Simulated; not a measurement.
# Calculations on C$_{2}$H$_{10}$OSSi$_{2}$

### Relaxation

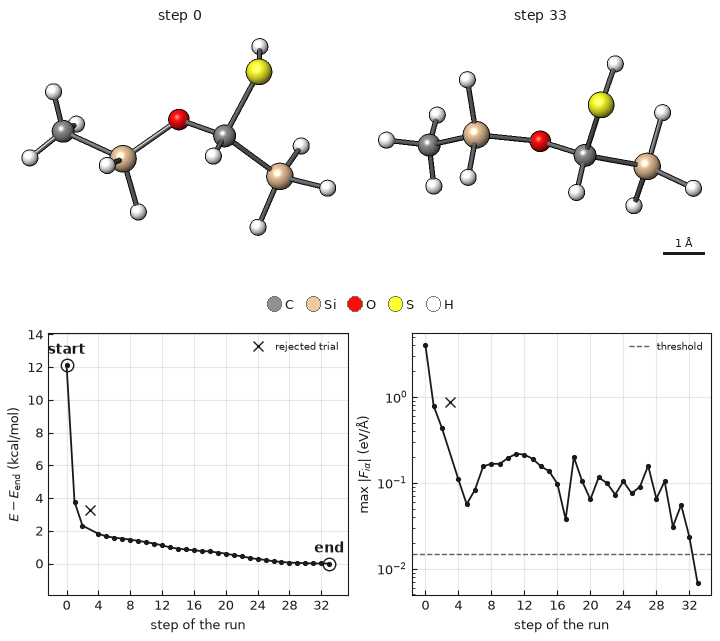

First and last geometry of a relaxation of C2H10OSSi2, with the history of the run. The picture is a ball-and-stick view, seen at a tilt.

The run was meant to prepare an end point of a later path (torsion) calculation, from a guessed geometry; whether the relaxed structure still is that end point isn't judged here.

All numbers below come from RKS PBE/6-31G*.

Input file:
```yaml
crystal:
  periodic: [false, false, false]
  atoms:
    - { symbol: C, position_ang: [0.1246, -2.9559, 0.7066] }
    - { symbol: Si, position_ang: [0.6796, -1.3017, 0.0359] }
    - { symbol: O, position_ang: [-0.2303, 0.0078, 0.5692] }
    - { symbol: C, position_ang: [0.2799, 1.343, 0.2115] }
    - { symbol: Si, position_ang: [-0.6124, 2.0995, -1.3295] }
    - { symbol: S, position_ang: [-0.1777, 2.4691, 1.6223] }
    - { symbol: H, position_ang: [0.7007, -3.7421, 0.3169] }
    - { symbol: H, position_ang: [0.1672, -2.9205, 1.7809] }
    - { symbol: H, position_ang: [-0.9606, -3.0723, 0.4496] }
    - { symbol: H, position_ang: [2.1028, -1.0868, 0.4376] }
    - { symbol: H, position_ang: [0.6116, -1.2943, -1.4222] }
    - { symbol: H, position_ang: [1.3132, 1.3981, 0.1012] }
    - { symbol: H, position_ang: [-0.1415, 3.5028, -1.5902] }
    - { symbol: H, position_ang: [-0.3512, 1.2999, -2.5034] }
    - { symbol: H, position_ang: [-2.0953, 2.1645, -1.1495] }
    - { symbol: H, position_ang: [-1.4335, 2.0663, 1.8073] }
basis:
  gaussian: { orbitals: "6-31G*" }
hamiltonian:
  xc: pbe
relax:
  f_tol: 0.015
  max_steps: 40
output:
  orbitals: {}
```

Launched with:
```bash
dft run input.yaml --threads 2 --pin off --max-ram 3072MiB --backend cpu --events-out ev --progress --plain --runs-dir out
```

Q: What do the curves and the structures tell?

A: It converged. Over 32 accepted moves (33 points after the start) the energy falls by 12.1 kcal/mol. The largest force component goes from 4 to 0.0067 eV/Å. The line search rejected the trial step at point 3 of the run, counted from 0. H11 moves most after the best rigid fit: 2.27 Å. By element the largest moves are H 2.27 Å, S 1.10 Å, Si 0.72 Å, O 0.56 Å, C 0.52 Å. Among the contacts that change: C4–H12 1.041 → 1.111 Å, O3–C4 1.473 → 1.414 Å, Si5–H14 1.444 → 1.501 Å, C1–H7 1.050 → 1.104 Å. Bond angles that change, for instance: C1–Si2–O3 114.5° → 106.0°, O3–C4–S6 106.2° → 114.7°, Si2–O3–C4 116.2° → 122.1°. Among other motions, groups turn about O3–C4 by about 80°, Si2–O3 by about 30°.

```json
{"step": "0", "E − E(0), kcal/mol": "0.00", "largest force component, eV/Å": "4.0417", "note": ""}
{"step": "1", "E − E(0), kcal/mol": "-8.37", "largest force component, eV/Å": "0.7888", "note": ""}
{"step": "2", "E − E(0), kcal/mol": "-9.83", "largest force component, eV/Å": "0.4365", "note": ""}
{"step": "3", "E − E(0), kcal/mol": "-8.86", "largest force component, eV/Å": "0.8752", "note": "rejected"}
{"step": "4", "E − E(0), kcal/mol": "-10.33", "largest force component, eV/Å": "0.1095", "note": ""}
{"step": "5", "E − E(0), kcal/mol": "-10.48", "largest force component, eV/Å": "0.0565", "note": ""}
{"step": "6", "E − E(0), kcal/mol": "-10.56", "largest force component, eV/Å": "0.0828", "note": ""}
{"step": "7", "E − E(0), kcal/mol": "-10.62", "largest force component, eV/Å": "0.1553", "note": ""}
{"step": "8", "E − E(0), kcal/mol": "-10.68", "largest force component, eV/Å": "0.1669", "note": ""}
{"step": "9", "E − E(0), kcal/mol": "-10.76", "largest force component, eV/Å": "0.1663", "note": ""}
{"step": "10", "E − E(0), kcal/mol": "-10.84", "largest force component, eV/Å": "0.1941", "note": ""}
{"step": "11", "E − E(0), kcal/mol": "-10.92", "largest force component, eV/Å": "0.2189", "note": ""}
{"step": "12", "E − E(0), kcal/mol": "-11.03", "largest force component, eV/Å": "0.2129", "note": ""}
{"step": "14", "E − E(0), kcal/mol": "-11.23", "largest force component, eV/Å": "0.1559", "note": ""}
{"step": "15", "E − E(0), kcal/mol": "-11.29", "largest force component, eV/Å": "0.1367", "note": ""}
{"step": "16", "E − E(0), kcal/mol": "-11.33", "largest force component, eV/Å": "0.0975", "note": ""}
{"step": "17", "E − E(0), kcal/mol": "-11.38", "largest force component, eV/Å": "0.0377", "note": ""}
{"step": "18", "E − E(0), kcal/mol": "-11.40", "largest force component, eV/Å": "0.1988", "note": ""}
{"step": "20", "E − E(0), kcal/mol": "-11.54", "largest force component, eV/Å": "0.0641", "note": ""}
{"step": "21", "E − E(0), kcal/mol": "-11.63", "largest force component, eV/Å": "0.1156", "note": ""}
{"step": "22", "E − E(0), kcal/mol": "-11.70", "largest force component, eV/Å": "0.0996", "note": ""}
{"step": "23", "E − E(0), kcal/mol": "-11.80", "largest force component, eV/Å": "0.0730", "note": ""}
{"step": "25", "E − E(0), kcal/mol": "-11.92", "largest force component, eV/Å": "0.0756", "note": ""}
{"step": "26", "E − E(0), kcal/mol": "-12.01", "largest force component, eV/Å": "0.0899", "note": ""}
{"step": "27", "E − E(0), kcal/mol": "-12.04", "largest force component, eV/Å": "0.1580", "note": ""}
{"step": "28", "E − E(0), kcal/mol": "-12.09", "largest force component, eV/Å": "0.0654", "note": ""}
{"step": "29", "E − E(0), kcal/mol": "-12.10", "largest force component, eV/Å": "0.1043", "note": ""}
{"step": "31", "E − E(0), kcal/mol": "-12.14", "largest force component, eV/Å": "0.0553", "note": ""}
{"step": "32", "E − E(0), kcal/mol": "-12.14", "largest force component, eV/Å": "0.0234", "note": ""}
{"step": "33", "E − E(0), kcal/mol": "-12.14", "largest force component, eV/Å": "0.0067", "note": ""}
```

### Relaxation

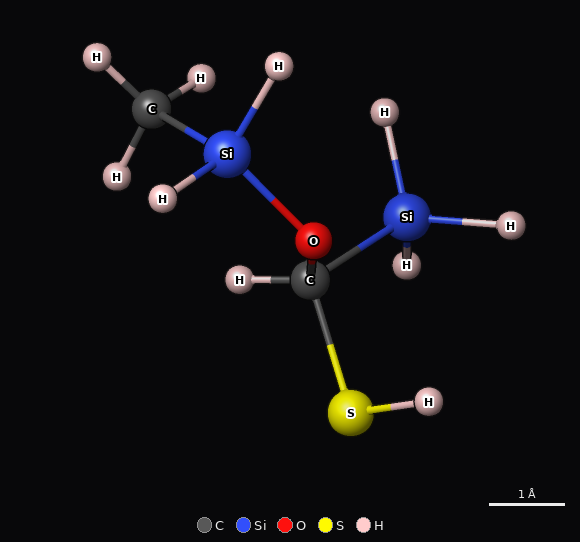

Starting structure of C$_{2}$H$_{10}$OSSi$_{2}$. Style: ball-and-stick. Shown from a free direction.

The run was meant to prepare an end point of a later path (torsion) calculation, from a guessed geometry; whether the relaxed structure still is that end point isn't judged here.

These are results of RKS PBE/6-31G* in the program, not measurements.

Input file:
```yaml
crystal:
  periodic: [false, false, false]
  atoms:
    - { symbol: C, position_ang: [0.1246, -2.9559, 0.7066] }
    - { symbol: Si, position_ang: [0.6796, -1.3017, 0.0359] }
    - { symbol: O, position_ang: [-0.2303, 0.0078, 0.5692] }
    - { symbol: C, position_ang: [-1.44435, -0.31444, 1.33943] }
    - { symbol: Si, position_ang: [-1.18334, -0.16241, 3.25043] }
    - { symbol: S, position_ang: [-2.68828, 1.00824, 0.92591] }
    - { symbol: H, position_ang: [0.7007, -3.7421, 0.3169] }
    - { symbol: H, position_ang: [0.1672, -2.9205, 1.7809] }
    - { symbol: H, position_ang: [-0.9606, -3.0723, 0.4496] }
    - { symbol: H, position_ang: [2.1028, -1.0868, 0.4376] }
    - { symbol: H, position_ang: [0.6116, -1.2943, -1.4222] }
    - { symbol: H, position_ang: [-1.88103, -1.22818, 1.10005] }
    - { symbol: H, position_ang: [-2.4718, -0.38909, 3.99032] }
    - { symbol: H, position_ang: [-0.21458, -1.13293, 3.70344] }
    - { symbol: H, position_ang: [-0.68555, 1.19033, 3.64782] }
    - { symbol: H, position_ang: [-1.89198, 2.07234, 1.01023] }
basis:
  gaussian: { orbitals: "6-31G*" }
hamiltonian:
  xc: pbe
relax:
  f_tol: 0.015
  max_steps: 40
```

Launched with:
```bash
dft run input.yaml --threads 2 --pin off --max-ram 3072MiB --backend cpu --events-out ev --progress --plain --runs-dir out
```

### Predict the outcome.

Over 26 accepted moves (28 points after the start) the energy falls by 0.600 eV. Largest force component: 3.7 eV/Å at the start, 0.015 eV/Å at the end. The line search rejected the trial steps at points 14, 21 of the run, counted from 0. The largest move after the best rigid fit is that of H14, 1.47 Å. Largest moves by element: H 1.47 Å, O 1.24 Å, S 1.03 Å, C 0.75 Å, Si 0.74 Å. Among the contacts that change: C4–H12 1.041 → 1.110 Å, O3–C4 1.473 → 1.413 Å, Si5–H14 1.444 → 1.500 Å, C1–H7 1.050 → 1.105 Å. Among the angles between lasting bonds that change: O3–C4–S6 106.2° → 114.9°, Si2–O3–C4 116.2° → 123.1°, O3–Si2–H10 108.5° → 102.6°. Among other motions, groups turn about O3–C4 by about 85°, Si2–O3 by about 35°.

Final geometry:

```xyz
16

C    -0.0071   -3.0797   -0.0243
Si    0.7504   -1.3674    0.1909
O     0.1827   -0.5687    1.5844
C    -1.1767   -0.5601    1.9682
Si   -1.3449    0.4799    3.5719
S    -2.3562    0.0706    0.6698
H     0.4808   -3.5891   -0.8743
H     0.1403   -3.7060    0.8717
H    -1.0866   -3.0283   -0.2434
H     2.2236   -1.4587    0.4447
H     0.5306   -0.5430   -1.0438
H    -1.5601   -1.5883    2.1366
H    -2.7368    0.3458    4.1118
H    -0.3630    0.0149    4.6065
H    -1.0685    1.9131    3.2305
H    -1.8739    1.3431    0.6411
```

The end point in the same view:

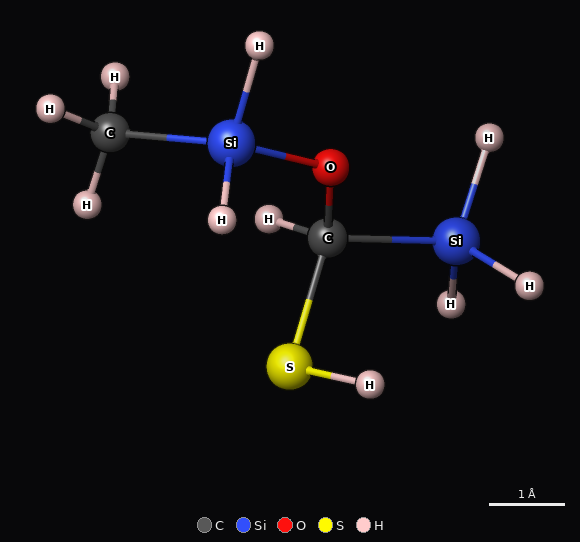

### Path

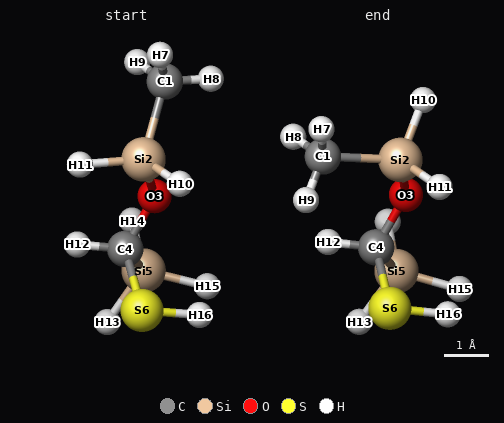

The two relaxed end points of a path for C₂H₁₀OSSi₂. The picture is a ball-and-stick view, seen from a free direction.

Level of theory: RKS PBE/6-31G*.

Set-up: 7 movable images; climbing image; force threshold 0.03 eV/Å; iteration limit 60.

Start:
```xyz
16

C    -0.0144   -2.9099    0.3453
Si    0.8573   -1.2736    0.6481
O    -0.1793   -0.0705    0.0389
C     0.2954    1.2038   -0.3499
Si   -1.1557    2.1626   -1.1592
S     1.0430    2.2084    1.0284
H     0.5870   -3.7448    0.7450
H    -0.9963   -2.9299    0.8473
H    -0.1762   -3.0848   -0.7309
H     1.1215   -1.0912    2.1141
H     2.1665   -1.1924   -0.0933
H     1.1483    1.1222   -1.0566
H    -0.6503    3.4471   -1.7430
H    -1.7913    1.3397   -2.2419
H    -2.1723    2.4518   -0.0954
H    -0.1060    2.3387    1.7472
```

End:
```xyz
16

C     0.7473   -2.4914   -0.0093
Si    0.1128   -1.2832    1.2905
O    -0.6415    0.0820    0.6053
C    -0.1122    0.7802   -0.5028
Si   -1.2773    2.2517   -0.9018
S     1.6363    1.3889   -0.2863
H     1.1206   -3.4022    0.4920
H    -0.0510   -2.7957   -0.7070
H     1.5816   -2.0682   -0.5931
H    -0.9901   -1.8934    2.0995
H     1.2231   -0.8898    2.2204
H    -0.0103    0.1211   -1.3901
H    -0.8517    2.8927   -2.1882
H    -2.6965    1.7811   -1.0262
H    -1.1773    3.2439    0.2175
H     1.3631    2.2596    0.7236
```

What barrier does the band find between them, and by what path?

The highest point, image 3, lies 1.13 kcal/mol above the start and 0.77 kcal/mol above the end; the end is at +0.36 kcal/mol relative to the start. The motion is a rotation about the Si2–O3 bond by about 115°. No bond forms or breaks between the ends. Bond angles that change up to the highest image, for instance: O3–Si2–H10 111.8° → 106.1°, C1–Si2–O3 106.0° → 111.0°. The band converged in 17 iterations, with a climbing image at the top.

Energies of the converged images:

| image | path (Å) | E (kcal/mol) |
| --- | --- | --- |
| 0 | 0.00 | 0.00 |
| 1 | 0.88 | 0.31 |
| 2 | 1.76 | 0.93 |
| 3 | 2.64 | 1.13 |
| 4 | 3.52 | 1.03 |
| 5 | 4.41 | 0.90 |
| 6 | 5.30 | 0.75 |
| 7 | 6.18 | 0.52 |
| 8 | 7.07 | 0.36 |

The geometry at the top of the path:

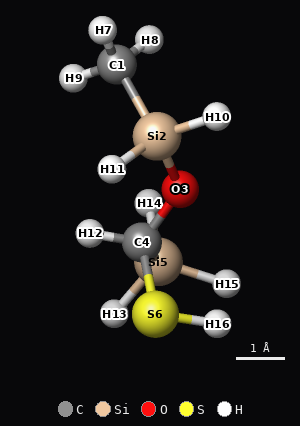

The run took 3.6 min on 2 threads of Intel(R) Xeon(R) 6975P-C (Granite Rapids), with other jobs on the host, peak memory 0.2 GiB.
